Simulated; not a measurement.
# AlGa2Sb3: a trial structure relaxed

The task: take a trial cell of AlGa2Sb3 to zero force and stress.

Program: an electronic-structure code. Level of theory: DFT PBE, scalar-relativistic, plane waves, PAW. These are calculated values, not measurements.

### Step 1. The structure to begin with

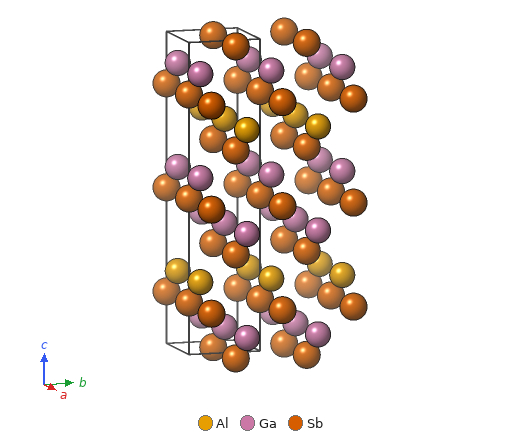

The starting structure, seen slightly off an axis (aluminium amber, gallium pink, antimony orange). 2×2×1 cells are drawn. Atoms on the faces are drawn again on the opposite ones. The cell drawn here is the conventional one.

As a file:

```xyz
6
Lattice="-2.0349 2.0349 8.6335 2.0349 -2.0349 8.6335 2.0349 2.0349 -8.6335" Properties=species:S:1:pos:R:3 pbc="T T T"
Al    2.0349    0.0000    4.3168
Ga    0.0000    2.0349    1.4389
Ga    0.0000    2.0349    7.1946
Sb    0.0000    0.0000   14.3892
Sb    0.0000    0.0000    8.6335
Sb    0.0000    0.0000    2.8778
```

The start is an ordering of an alloy on its end members' structure types: elements ordered on the sites of the AlSb type, Al/Ga on Al (I-4m2, No. 119).

### Step 2. Probe: one point on a coarse mesh

input.yaml

```yaml
crystal:
  lattice:
    - [-2.03493894, 2.03493894, 8.63351474]
    - [2.03493894, -2.03493894, 8.63351474]
    - [2.03493894, 2.03493894, -8.63351474]
  atoms:
    - { symbol: Al, position: [0.25, 0.75, 0.5] }
    - { symbol: Ga, position: [0.58333333, 0.08333333, 0.5] }
    - { symbol: Ga, position: [0.91666667, 0.41666667, 0.5] }
    - { symbol: Sb, position: [0.83333333, 0.83333333, 0.0] }
    - { symbol: Sb, position: [0.5, 0.5, 0.0] }
    - { symbol: Sb, position: [0.16666667, 0.16666667, 0.0] }
basis:
  ecutwfc: 420
kpoints:
  mp_grid: { grid: [6, 6, 6] }
hamiltonian:
  xc: pbe
scf:
  occupations: { method: gaussian, width: 0.1 }
  lower_state_search: "off"
output:
  forces: true
  stress: true
  eigenvalues: true
```

Command:

```bash
dft run input.yaml --threads 1 --pin off --max-ram 2560MiB --backend cpu --events-out ev --progress --plain --runs-dir out
```

The log of the run, shortened:

```text
[...]
SCF converged after 8 iterations
Free energy (F): -27556.258654 eV
[...]
E sigma→0 (E₀):  -27556.258654 eV
Fermi energy:    10.102793 eV
[...]
--- Forces (eV/Å), atoms counted from 1 ---
  atom   1  Al    -0.00000000    -0.00000000     0.00000000
  atom   2  Ga    -0.00000000     0.00000000    -0.05496933
  atom   3  Ga    -0.00000000    -0.00000000     0.05496933
  atom   4  Sb     0.00000000     0.00000000     0.06175472
  atom   5  Sb     0.00000000    -0.00000000     0.00000000
  atom   6  Sb     0.00000000    -0.00000000    -0.06175472
[...]
--- Stress (GPa, compression-positive) ---
       18.447672       0.000000       0.000000
        0.000000      18.447672       0.000000
        0.000000      -0.000000      18.142383
  P = ⅓ Tr σ = 18.3459 GPa (183.459 kbar)
--- Band table (eV; the first three rows and the last of 30) ---
[...]
```

Wall time 28 s (1 thread of AMD EPYC (Zen 3), shared host); peak memory 0.47 GiB.

From the probe: pressure 18.3 GPa, largest force 0.06 eV/Å, gap on this mesh 0.69 eV. A cheap, loose relaxation comes first.

[end of part 1 of 3]
